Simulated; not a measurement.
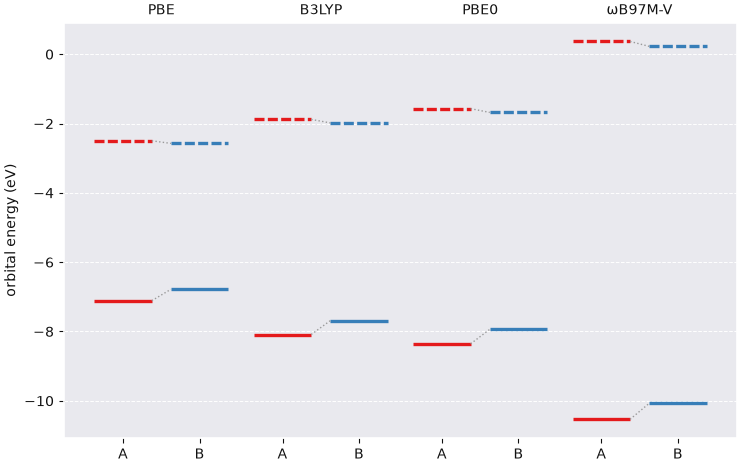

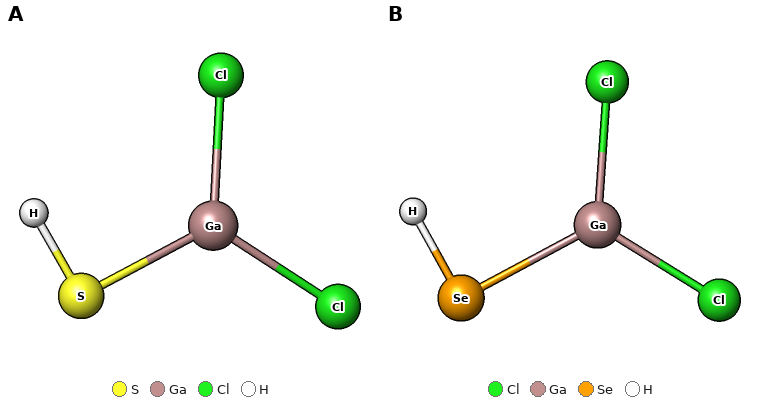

One change: A, GaHSCl₂ (SMILES [SH][Ga]([Cl])[Cl]), becomes B, GaHSeCl₂ (SMILES [Cl][Ga]([Cl])[SeH]). SH on Ga is replaced by SeH. HOMO (solid) and LUMO (dashed) computed in def2-TZVPP at PBE0-D4/def2-TZVP geometries, both minima by their frequencies, gas phase. Empty levels above zero depend strongly on the basis.

Question: What does the change do to HOMO and LUMO?

Answer: PBE: the HOMO rises by 0.33 eV, the LUMO falls by 0.08 eV, and the separation goes from 4.61 to 4.21 eV. B3LYP: the HOMO rises by 0.40 eV, the LUMO falls by 0.10 eV, and the separation goes from 6.21 to 5.70 eV. PBE0: the HOMO rises by 0.42 eV, the LUMO falls by 0.11 eV, and the separation goes from 6.78 to 6.26 eV. ωB97M-V: the HOMO rises by 0.46 eV, the LUMO falls by 0.14 eV, and the separation goes from 10.90 to 10.30 eV.

Question: Do the functionals agree on the effect?

Answer: They agree on the direction for both levels; the HOMO shift lies between 0.33 and 0.46 eV and the LUMO shift between −0.14 and −0.08 eV, while the separations themselves differ by up to 6.3 eV between functionals.
